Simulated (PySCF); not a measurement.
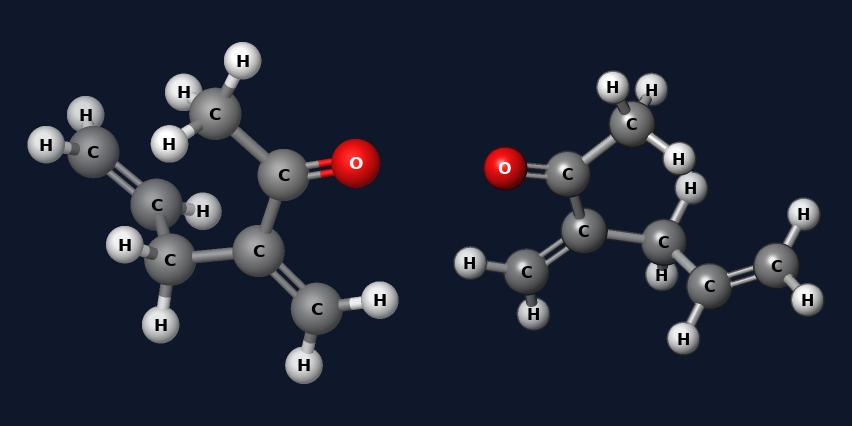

The same structure drawn twice, from different directions.

Computed geometry: GFN2-xTB optimisation. No frequency run is at hand to confirm it as a minimum.

> Count the atoms of each element.

C7H10O, 18 atoms: 7 carbon, 10 hydrogen and 1 oxygen.

> Does it have rings?

It has no ring.

> Name some functional groups or characteristic bonds that it holds.

Among them: ketone, alkene.

> Write the SMILES.

C=CCC(=C)C(C)=O

The parts below concern this one geometry. Atoms keep their numbers from picture to picture.

### Symmetry

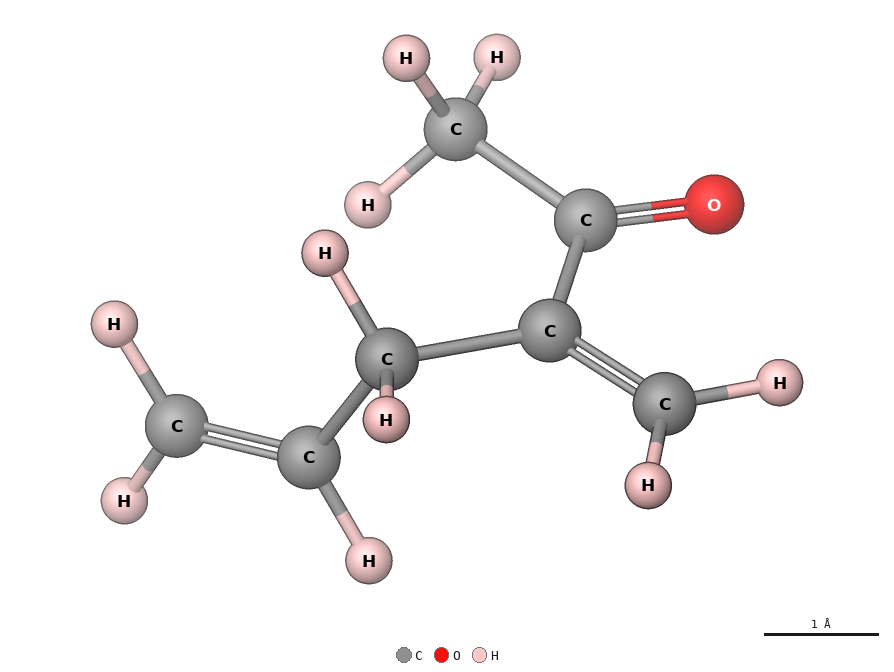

Atoms fade into the background with distance from the viewer. No frequency run is at hand to confirm it as a minimum. Masses are those of the most abundant isotopes; constants are for the rigid equilibrium geometry.

> What kind of rotor is it, and what are its rotational constants in MHz?

An asymmetric top (C1): A = 3057, B = 1528, C = 1134 MHz. Ray's parameter κ is −0.59, nearer the prolate limit.

### Dipole moment

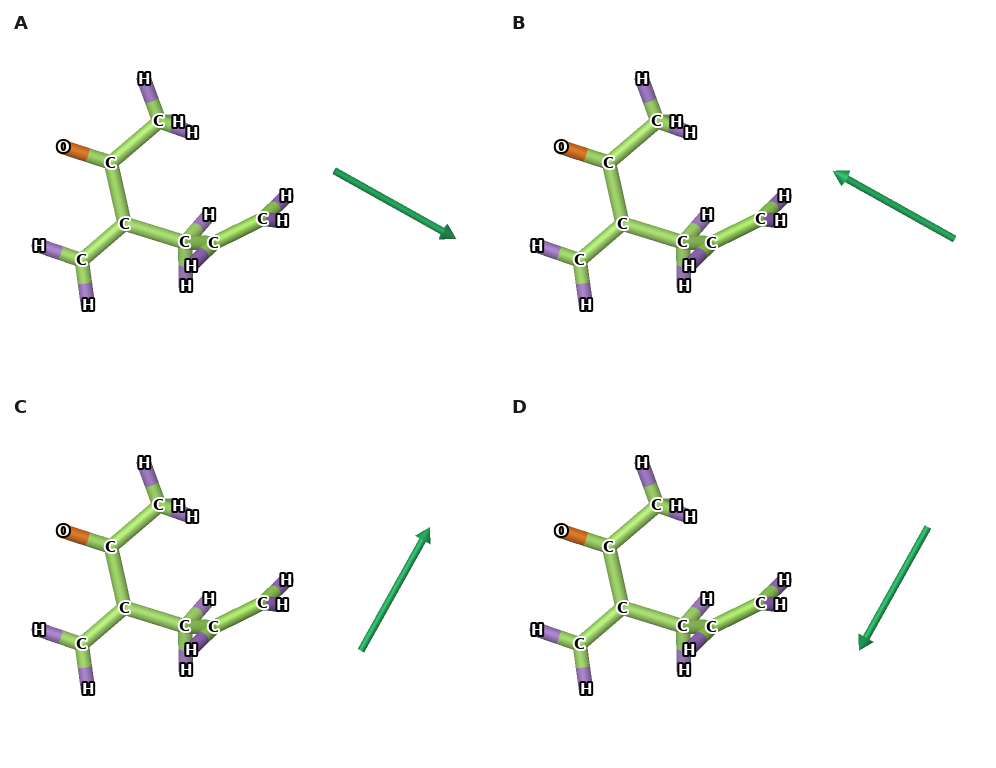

The same molecule four times, each with an arrow. No frequency run is at hand to confirm it as a minimum. Level of theory: PBE0/pcSseg-1, gas phase (PySCF 2.14.0).

> Which arrow points along the dipole moment, from the negative to the positive end?

A. The dipole moment is 2.98 D.

### NMR shielding

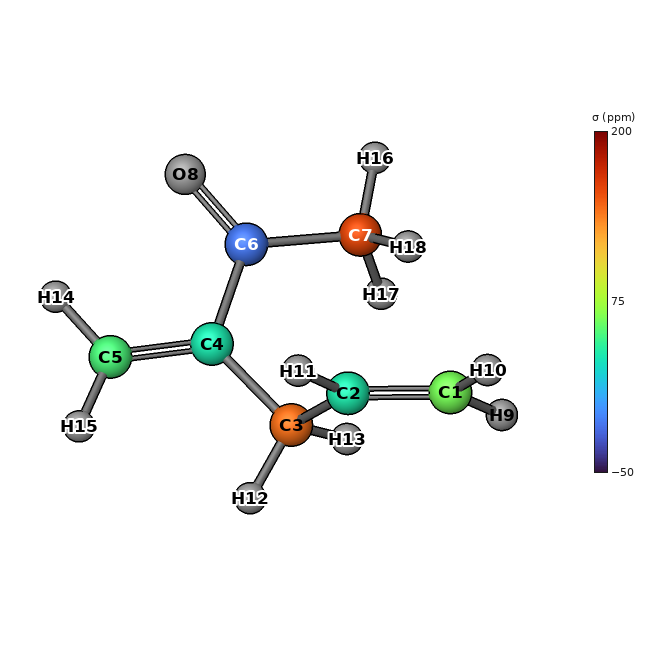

Atoms are coloured by their isotropic NMR shieldings (C only, the others grey). No frequency run is at hand to confirm it as a minimum. Level of theory: GIAO PBE0/pcSseg-1 NMR shielding, non-relativistic, gas phase (PySCF 2.14.0).

List the isotropic NMR shieldings of the C atoms.

```
atom  σ (ppm)
  C1     62.5
  C2     37.6
  C3    142.0
  C4     36.9
  C5     52.0
  C6    −13.6
  C7    156.3
```

### Bond orders

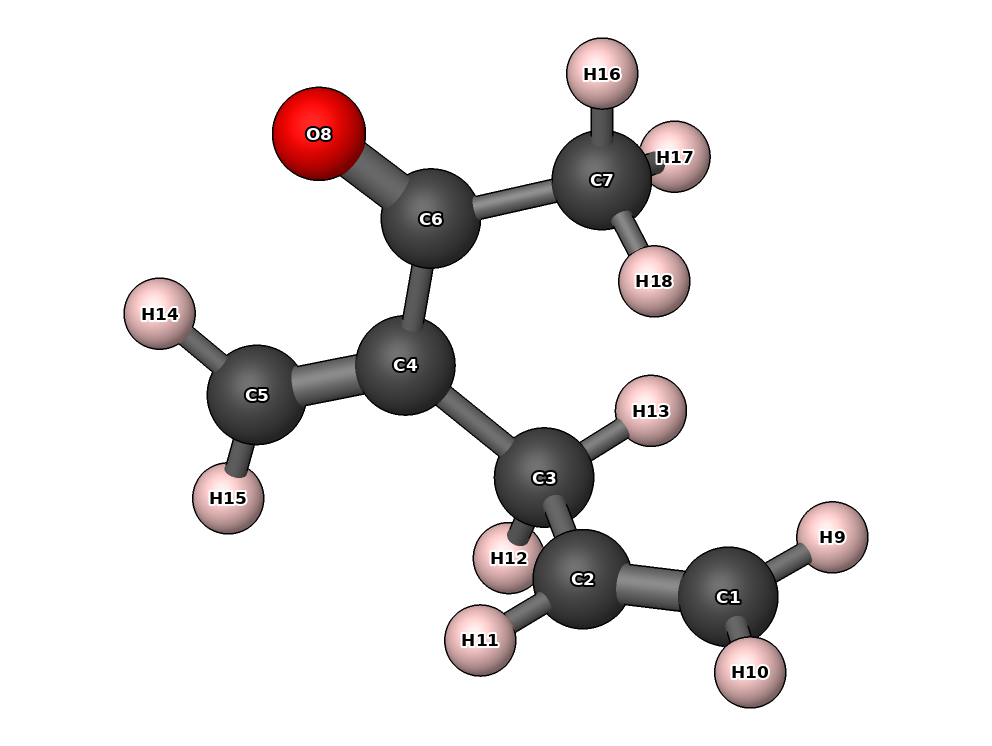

The thickness of each stick grows with its Mayer bond order. No frequency run is at hand to confirm it as a minimum. Level of theory: PBE0/pcSseg-1 (PySCF 2.14.0).

> Which bond between heavy atoms has the lowest Mayer bond order?

C4–C6, 0.92, at 1.492 Å.

List the Mayer bond orders of C1–C2, C2–C3, C3–C4, C4–C5, C4–C6, C6–C7, C6–O8 (bonds between heavy atoms, one of each equivalent set).

```tsv
bond	Mayer order	length (Å)
C1–C2	1.98	1.320
C2–C3	1.01	1.502
C3–C4	1.03	1.506
C4–C5	1.96	1.332
C4–C6	0.92	1.492
C6–C7	1.04	1.507
C6–O8	2.01	1.211
```

Run time: a run of the PBE0/pcSseg-1 NMR shielding calculation behind this (18 atoms in its input) took 32 s of wall time on one thread of Intel Xeon Platinum 8488C, with a peak memory of 0.84 GiB. The host was shared with other jobs, which can slow a run.
